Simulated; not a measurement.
## Electronic structure of CH4AlF2N (SMILES C[NH][Al]([F])[F]) in real space

The calculation's input:

```
crystal:
  periodic: [false, false, false]
  atoms:
    - {symbol: C, position_ang: [0.129500, -1.142898, 0.595498]}
    - {symbol: N, position_ang: [-0.389326, 0.190167, 0.356473]}
    - {symbol: Al, position_ang: [0.056558, 1.303741, -0.913634]}
    - {symbol: F, position_ang: [-0.648799, 2.781432, -1.020129]}
    - {symbol: F, position_ang: [1.191931, 0.885801, -2.022778]}
    - {symbol: H, position_ang: [-0.654226, -1.906270, 0.537349]}
    - {symbol: H, position_ang: [0.610671, -1.227740, 1.576121]}
    - {symbol: H, position_ang: [0.880541, -1.391054, -0.156930]}
    - {symbol: H, position_ang: [-1.088350, 0.460521, 1.030930]}
basis:
  gaussian: {orbitals: def2-TZVPP}
hamiltonian: {xc: pbe0, dispersion: d4}
output: {orbitals: {seedname: orbitals}}
```

Command:

```sh
dft run in.yaml --threads 2 --pin off --events-out ev --progress --plain --max-ram 32768MiB --backend cpu
```

Geometry: PBE0-D4/def2-TZVP.

These are results of an electronic-structure code, RKS PBE0-D4/def2-TZVPP, not measurements.

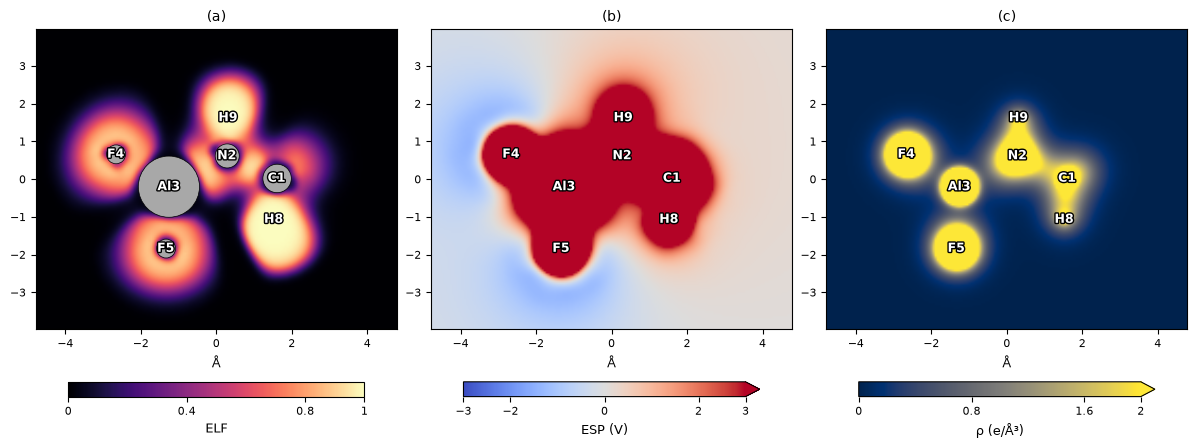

Figure 1. (a) electron localisation function; (b) electrostatic potential; (c) total electron density on the plane of atoms F4, Al3 and F5. Grey discs cover the atomic cores in the ELF map.

Describe what can be read from this map.

Answer.
- Atoms in the plane: C, N, Al, F and H.
- C–N (1.45 Å): ρ is about 1.9 e/Å³ halfway; the ELF peaks at about 0.90 between the atoms (a covalent bond).
- Al–F (1.64 Å): the density is about 0.94 e/Å³ at the midpoint; the ELF peaks at about 0.85 in the valence shell of F, 0.5 Å from its nucleus, and is about 0.30 at the midpoint.
- Al–N (1.75 Å): ρ at the midpoint is about 0.92 e/Å³; the ELF peaks at about 0.90 in the valence shell of N, 0.7 Å from its nucleus, and is about 0.65 at the midpoint.
- N–H (1.01 Å): ρ at the midpoint is about 2.9 e/Å³; the ELF climbs to about 1 towards the hydrogen, as it does in any bond to H (an ordinary covalent bond to hydrogen).
- C–H (1.09 Å): ρ at the midpoint is about 2 e/Å³; the ELF climbs to about 1 towards the hydrogen; a covalent bond by its length.
- The ELF also peaks beside F5 and F4, away from the bonds: lone-pair regions.
- In this plane, outside the dense part of the molecule, the potential is most negative (−1.4 V) near F4.

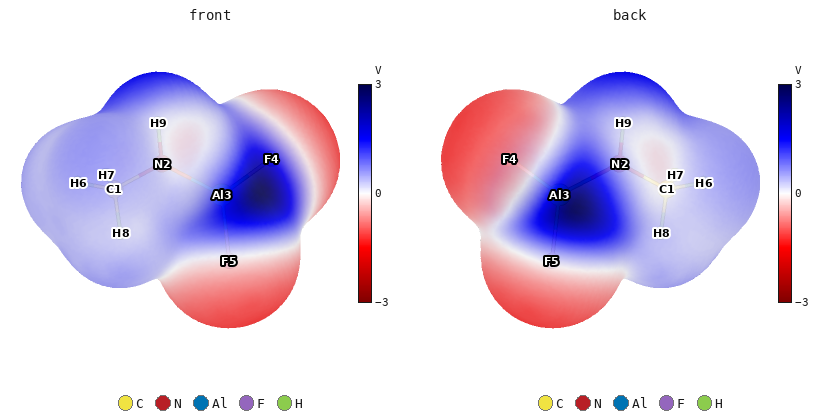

Figure 2. The electrostatic potential painted on the density surface at 0.001 e/bohr³, seen from the front and from behind; red is negative and blue positive.

Describe the electrostatic potential map.

Answer. The most negative region (about −1.1 V, or −25 kcal/mol for a unit charge) lies over F4 and F5, the most positive (about +2.8 V, or +65 kcal/mol for a unit charge) over Al3.

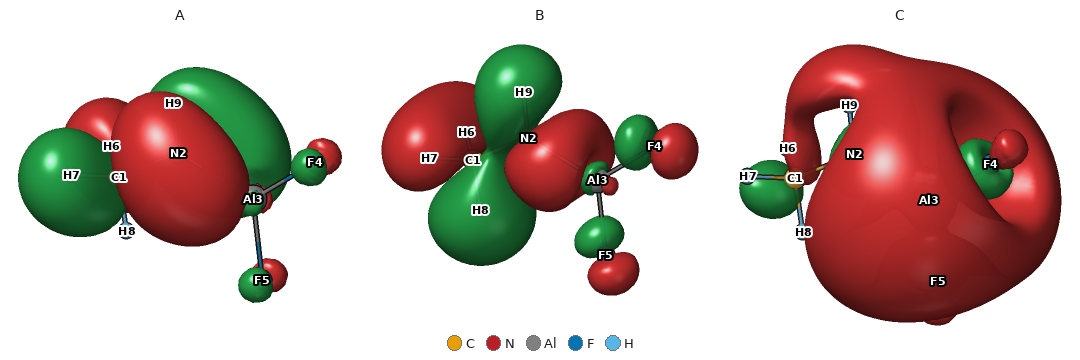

Figure 3. Three frontier orbitals at ±0.06 Å⁻³ᐟ² (green and red are the two phases), in no order.

Which picture is the HOMO−1, the HOMO and the LUMO?

Answer. B is the HOMO−1 (−10.18 eV). By Hirshfeld shares it lies mainly on N2 (about 25 %), C1 (about 25 %), H8 (about 15 %), Al3 (about 10 %), H9 (about 5 %), H7 (about 5 %) and H6 (about 5 %). A is the HOMO (−7.27 eV). It lies mainly on N2 (about 60 %) and C1 (about 10 %). C is the LUMO (−0.60 eV). It lies mainly on Al3 (about 65 %), N2 (about 10 %), F5 (about 10 %) and F4 (about 10 %).

What is the HOMO–LUMO gap?

Answer. 6.67 eV between the orbital energies.

The PBE0-D4/def2-TZVPP single point behind this (9 atoms in its input) needed 5 s of wall time on 2 threads (processor not recorded). The program was a development build.
